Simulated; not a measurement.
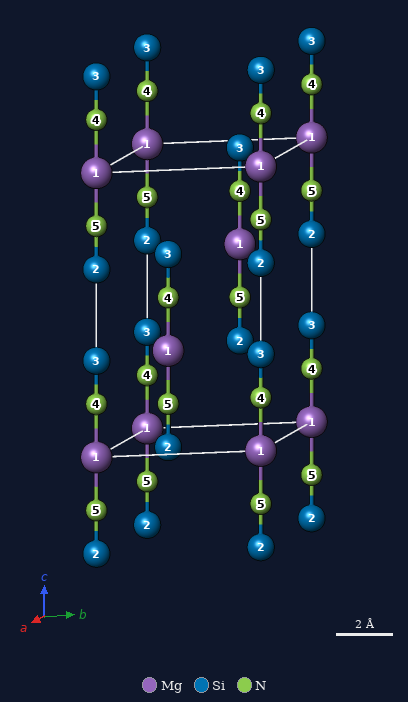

The input geometry (ball-and-stick view of the cell 3 times as large as that of the calculation, set on its symmetry axes, seen slightly off an axis; atoms are numbered from 1 in the order of the input). Near neighbours in the crystal (not all of them lie inside the picture): Mg has 2 N at 1.95 Å; Si has 1 N at 1.59 Å; N has 1 Mg at 1.95 Å and 1 Si at 1.59 Å.

Single-point calculation, with input and output: MgSi$_{2}$N$_{2}$

- system: MgSi$_{2}$N$_{2}$ (R-3m, 5 atoms in the cell)
- method: DFT, PBE, plane waves, PAW, no spin polarisation

The structure was made by a generator, so it may or may not be a known phase. Figures and captions count atoms from 1; the log counts them from 0 in places.

**The input**
```yaml
crystal:
  lattice:
    - [3.0374484125, 1.7536716586, 3.4770111083]
    - [-3.0374484125, 1.7536716586, 3.4770111083]
    - [0.0, -3.5073433172, 3.4770111083]
  atoms:
    - { symbol: Mg, position: [0.0, 0.0, 0.0] }
    - { symbol: Si, position: [0.6605986425, 0.6605986425, 0.6605986425] }
    - { symbol: Si, position: [0.3394013575, 0.3394013575, 0.3394013575] }
    - { symbol: "N", position: [0.1868715912, 0.1868715912, 0.1868715912] }
    - { symbol: "N", position: [0.8131284088, 0.8131284088, 0.8131284088] }
basis:
  ecutwfc: 420
kpoints:
  mp_grid: { grid: [6, 6, 6] }
hamiltonian:
  xc: pbe
scf:
  occupations: { method: tetrahedron }
output:
  forces: true
  eigenvalues: true
  stress: true
```

Run on 1 thread of AMD EPYC (Zen 3), 189 GiB of memory available, shared host.

Command:
```bash
dft run input.yaml --threads 1 --pin off --max-ram 2560MiB --backend cpu --events-out ev --progress --plain --runs-dir out
```

**Log**
```
Warning: output.forces, output.stress, relax.cell or npt_langevin: where a Kohn–Sham band that disperses or a degenerate level is filled in part under the method tetrahedron, the forces or the stress that this run publishes need not agree with its energy (scf.occupations.method in the input reference, under Limitations); prefer a smearing scheme for the forces or the stress
Engine: dft, x86_64-unknown-linux-gnu
Pseudopotentials: kind: paw
Pseudopotential: Mg, paw, valence charge 10, recommended cutoff 420 eV (normal), Mg.paw
Pseudopotential: Si, paw, valence charge 4, recommended cutoff 420 eV (normal), Si.paw
Pseudopotential: N, paw, valence charge 5, recommended cutoff 420 eV (normal), N.paw
Functional definition: PBE
  parameter kappa = 0.804
  parameter beta = 0.06672455060314922
  exchange = pbe_x(kappa = kappa, mu = beta*pi^2/3)
  correlation = pbe_c(beta = beta)
Crystal: 5 atoms, lattice volume = 111.126 Å³
Basis set: ecut = 420 eV, 2147 PW (Γ), exchange–correlation on 72×72×72 points (8 copies of the dense FFT grid, shifted against one another)
Bands: 19, of which v1, the nominal top of the filled ones, is band 14 counted from 1 (13 counted from 0)
Symmetry: 12 space group operations
Space group: R-3m (ITA 166), of the structure as read, at distance tolerance 4.8e-5 Å
k-points: 32 of 216
Non-local potential: Mg, projectors of the file, l = 0: 3, l = 1: 2, l = 2: 1
Non-local potential: Si, projectors of the file, l = 0: 2, l = 1: 2, l = 2: 2
Non-local potential: N, projectors of the file, l = 0: 2, l = 1: 2, l = 2: 1
PAW form: soft (Blöchl's): semilocal exchange-correlation on the pseudo side does not see the compensation charge
PAW one-centre angular grid: Mg, 110 points (default); XC on 64 Gauss nodes
PAW one-centre angular grid: Si, 110 points (default); XC on 64 Gauss nodes
PAW one-centre angular grid: N, 110 points (default); XC on 64 Gauss nodes
Initial density: superposition of atomic densities (neutral atoms: chi_scale 0, normalization atom), corrected by the library's trained network
Initial wavefunctions: pseudopotential atomic-orbital guess
Functional: x = pbe(κ = 0.804, μ = 0.2195149727645171), c = pbe(β = 0.06672455060314922)
SCF iter   1: F=—  HF=-3960.788898 eV  |F-HF|=—  |Δ(HF+E_count)|=         —  Δρ=8.84e-3  dr2=1.74e-1  ethr=1.77e-3  ⟨swp⟩=7.7  Hψ=3643  notcnv=0
preconditioner: auto → Resta (q_TF=auto, 2.168 Å⁻¹)  ε∞=5.0  [insulator: Δε(μ)=1.880 eV  Ē_g=7.875 eV  n_scr=20 (ndim 8)  ℏωp=15.8 eV  f_vac=0.000  ε∞_Penn≈5.0]
SCF iter   2: F=—  HF=-3960.770804 eV  |F-HF|=—  |Δ(HF+E_count)|=   1.81e-2  Δρ=6.48e-3  dr2=5.04e-2  ethr=6.22e-4  ⟨swp⟩=2.8  Hψ=1280  notcnv=0  defer=32
SCF iter   3: F=—  HF=-3960.762463 eV  |F-HF|=—  |Δ(HF+E_count)|=   8.34e-3  Δρ=1.89e-3  dr2=7.22e-3  ethr=1.80e-4  ⟨swp⟩=2.1  Hψ=895  notcnv=0  defer=32
SCF iter   4: F=—  HF=-3960.761500 eV  |F-HF|=—  |Δ(HF+E_count)|=   9.63e-4  Δρ=4.63e-4  dr2=3.87e-4  ethr=2.58e-5  ⟨swp⟩=2.2  Hψ=968  notcnv=0  defer=32
SCF iter   5: F=—  HF=-3960.761532 eV  |F-HF|=—  |Δ(HF+E_count)|=   3.25e-5  Δρ=9.69e-5  dr2=1.67e-5  ethr=1.38e-6  ⟨swp⟩=2.0  Hψ=931  notcnv=0  defer=32
SCF iter   6: F=—  HF=-3960.761525 eV  |F-HF|=—  |Δ(HF+E_count)|=   7.03e-6  Δρ=2.70e-5  dr2=1.14e-6  ethr=5.95e-8  ⟨swp⟩=2.0  Hψ=967  notcnv=0  defer=32
SCF iter   7: F=-3960.761525 eV  HF=-3960.761525 eV  |F-HF|=3.65e-10  |Δ(HF+E_count)|=   3.49e-7  Δρ=3.96e-6  dr2=1.83e-8  ethr=3.57e-10  ⟨swp⟩=7.0  Hψ=3050  notcnv=0
SCF 1 converged in 7 iterations: F = -3960.761525 eV  dr2 = 1.83e-8
  greatest PAW one-centre occupation: 1.000 electrons in one spin orbital (limit 2), on the Mg atom at site 0 (counted from 0), in its partial waves of l = 1
SCF converged after 7 iterations
Stability not checked: this state was not tested for a lower state beside it, because cold or Methfessel-Paxton smearing, or corrected tetrahedra, fill the levels in a way that the test cannot read (fill_not_monotonic; see scf.lower_state_search)
Free energy (F): -3960.761525 eV
Harris-Foulkes:  -3960.761525 eV  (|F-HF|=3.65e-10)
Internal energy: -3960.761525 eV  (E = F + TS)
E sigma→0 (E₀):  -3960.761525 eV
Fermi energy:    1.752751 eV
--- Per-component energies (eV) ---
  E_band       = -434.652608
  E_kinetic    = 406.015173
  E_local      = -2707.413288  (includes V_loc(G=0)·N_el)
  E_nonlocal   = 242.269075
  E_hartree    = 984.642276
  E_xc         = -254.069973
  E_vxc        = -275.623778  (∫ρ·V_xc dr)
  E_paw        = -1570.816521  (= ΣΔE_a)
  E_vpaw       = -69.183476  (= ΣTr[D̂ρ^β])
  E_aug_tail   = 0.000201  (compensation charges beyond the density's cutoff)
  E_ewald      = -1061.388468
  E_smearing   = -0.000000  (= −TS)
  E_closure    = 0.000000  (closes the sum)
  Σ components = -3960.761525   (vs F -3960.761525, Δ=0.00e0)
--- Forces (eV/Å), atoms counted from 1 ---
  atom   1  Mg     0.00000000     0.00000000     0.00000000
  atom   2  Si     0.00000000     0.00000000     0.00042270
  atom   3  Si     0.00000000    -0.00000000    -0.00042270
  atom   4  N      0.00000000     0.00000000     0.00002726
  atom   5  N     -0.00000000    -0.00000000    -0.00002726
  max |Σ_I F_I| component: 1.85e-17 eV/Å
--- Stress (GPa, compression-positive) ---
        0.021935       0.000000       0.000000
        0.000000       0.021935       0.000000
       -0.000000       0.000000       0.007428
  P = ⅓ Tr σ = 0.0171 GPa (0.171 kbar)
--- Band table (eV; the first three rows and the last of 32) ---
  k-point 0: bands = ["-72.7733", "-39.6157", "-39.6157", "-39.3603", "-11.5067", "-11.0472", "-3.3523", "-2.1748", "-1.1202", "-0.0127", "-0.0127", "1.4445", "1.4445", "1.7528", "3.7047", "3.7047", "4.5829", "4.5829", "5.5174"]
  k-point 1: bands = ["-72.7733", "-39.6157", "-39.6157", "-39.3603", "-11.4727", "-11.0705", "-3.3663", "-2.3430", "-0.9978", "-0.1133", "0.0629", "1.3301", "1.4263", "1.6406", "3.6392", "3.7865", "4.7543", "4.9443", "6.0163"]
  k-point 2: bands = ["-72.7733", "-39.6157", "-39.6157", "-39.3603", "-11.3847", "-11.1370", "-3.3970", "-2.6117", "-0.7750", "-0.3050", "0.2832", "1.0212", "1.2179", "1.5642", "3.5824", "4.1300", "5.0806", "5.6477", "7.1736"]
  k-point 31: bands = ["-72.7733", "-39.6157", "-39.6157", "-39.3603", "-11.2345", "-11.1727", "-3.8777", "-2.8783", "0.0751", "0.0751", "0.1181", "0.1181", "0.3574", "1.2632", "4.6582", "4.6582", "6.2738", "6.2738", "6.9669"]
```

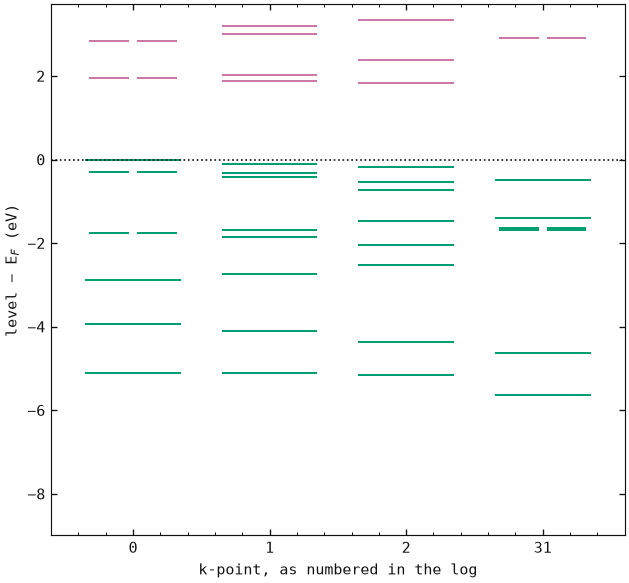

Kohn–Sham levels near the Fermi level (dotted) at the few k-points that the log prints; levels within 0.02 eV of each other stand side by side. Among these points the highest filled and lowest empty levels are 1.83 eV apart, which is the gap on the mesh.

**Results in brief**

| quantity | value |
| --- | --- |
| outcome | converged |
| space group (tolerance 0.01 Å) | R-3m (166) |
| electrons treated | 28 |
| free energy | −3960.7615 eV |
| Fermi energy | 1.753 eV |
| gap on the k-point mesh | 1.82 eV |
| pressure | 0.02 GPa |
| largest force (length of the vector) | under 0.001 eV/Å |
| wall time | 7.5 s |
| peak memory | 0.39 GiB |

**Remarks**

Settings chosen away from the usual ones: scf.occupations.width removed; scf.occupations.method set to tetrahedron (from gaussian).
